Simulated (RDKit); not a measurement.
## Geometry relaxation of C$_{2}$H$_{5}$FOSi

C$_{2}$H$_{5}$FOSi, computed with MMFF94 (RDKit 2026.09.1).

The geometry comes from this level: GFN2-xTB.

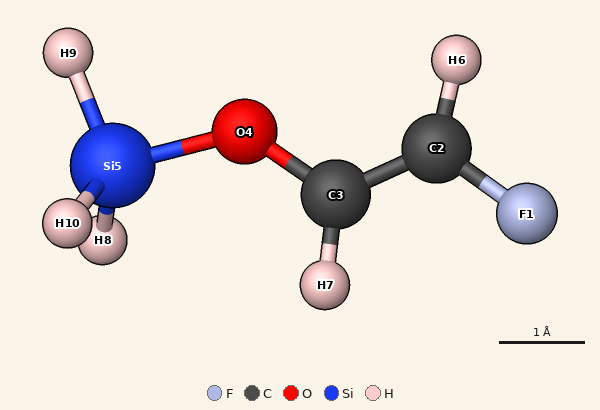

The input geometry (ball-and-stick view, seen at a tilt; atoms are numbered from 1 in the order of the input).

**Input (run.py)**
```python
import json
import numpy as np
from rdkit import Chem
from rdkit.Chem import AllChem

mol = Chem.MolFromMolFile("mol.sdf", removeHs=False)
symbols = [a.GetSymbol() for a in mol.GetAtoms()]
start = mol.GetConformer().GetPositions().copy()

props = AllChem.MMFFGetMoleculeProperties(mol, mmffVariant="MMFF94")
ff = AllChem.MMFFGetMoleculeForceField(mol, props)
e0 = ff.CalcEnergy()
print(f"start   E = {e0:.5f} kcal/mol")
path, flag, n = [], 1, 0
while flag and n < 2000:
    flag = ff.Minimize(maxIts=50, forceTol=0.0001)
    n += 50
    path.append((n, ff.CalcEnergy(), mol.GetConformer().GetPositions().tolist()))
    print(f"{n:5d}   E = {path[-1][1]:.5f} kcal/mol")
print("converged" if flag == 0 else "iteration limit reached")
final = mol.GetConformer().GetPositions()
for a, p in zip(symbols, final):
    print(f"{a:<2} {p[0]:11.5f} {p[1]:11.5f} {p[2]:11.5f}")
print(f"energy gained {e0 - path[-1][1]:.4f} kcal/mol")
json.dump(dict(symbols=symbols, start=start.tolist(), start_energy=e0, energy=path[-1][1], final=final.tolist(), path=path, success=flag == 0), open("results.json", "w"))
```

**File mol.sdf**
```

     RDKit          3D

 10  9  0  0  0  0  0  0  0  0999 V2000
   -2.2785    1.6927    1.4166 F   0  0  0  0  0  0  0  0  0  0  0  0
   -1.2417    0.8347    1.4022 C   0  0  0  0  0  0  0  0  0  0  0  0
   -0.6568    0.5091    0.2594 C   0  0  0  0  0  0  0  0  0  0  0  0
    0.3762   -0.3420    0.2179 O   0  0  0  0  0  0  0  0  0  0  0  0
    1.2685   -0.9092   -1.0285 Si  0  0  0  0  0  4  0  0  0  0  0  0
   -0.9737    0.4746    2.3820 H   0  0  0  0  0  0  0  0  0  0  0  0
   -1.0052    0.9298   -0.6757 H   0  0  0  0  0  0  0  0  0  0  0  0
    0.4160   -1.6280   -1.9769 H   0  0  0  0  0  0  0  0  0  0  0  0
    2.1697   -1.7586   -0.2701 H   0  0  0  0  0  0  0  0  0  0  0  0
    1.9255    0.1969   -1.7269 H   0  0  0  0  0  0  0  0  0  0  0  0
  2  1  1  0
  3  2  2  0
  4  3  1  0
  5  4  1  0
  6  2  1  0
  7  3  1  0
  8  5  1  0
  9  5  1  0
 10  5  1  0
M  END
$$$$
```

Hardware: 1 thread of Intel Xeon (Granite Rapids), 64 GiB of memory available, shared host.

Launched with:
```bash
python run.py
```

**What the program printed**
```
start   E = 16.13872 kcal/mol
   50   E = 10.61448 kcal/mol
converged
F     -2.30651     1.73015     1.29658
C     -1.27868     0.86741     1.38830
C     -0.61136     0.46319     0.31028
O      0.43656    -0.41543     0.39672
Si     1.25137    -0.90207    -0.97057
H     -1.09298     0.57368     2.41065
H     -0.87743     0.81859    -0.67701
H      0.30787    -1.56848    -1.90363
H      2.33344    -1.84786    -0.60116
H      1.83771     0.28083    -1.65016
energy gained 5.5242 kcal/mol
```

**Key numbers**

| quantity | value |
| --- | --- |
| outcome | converged |
| total energy | 0.016915 hartree |
| peak memory | 0.073 GiB |

Run time: the RDKit run behind this (10 atoms in its input) took 0.12 s of wall time on one thread of Intel Xeon 6975P-C (Granite Rapids). The machine was shared, so the time is rough.
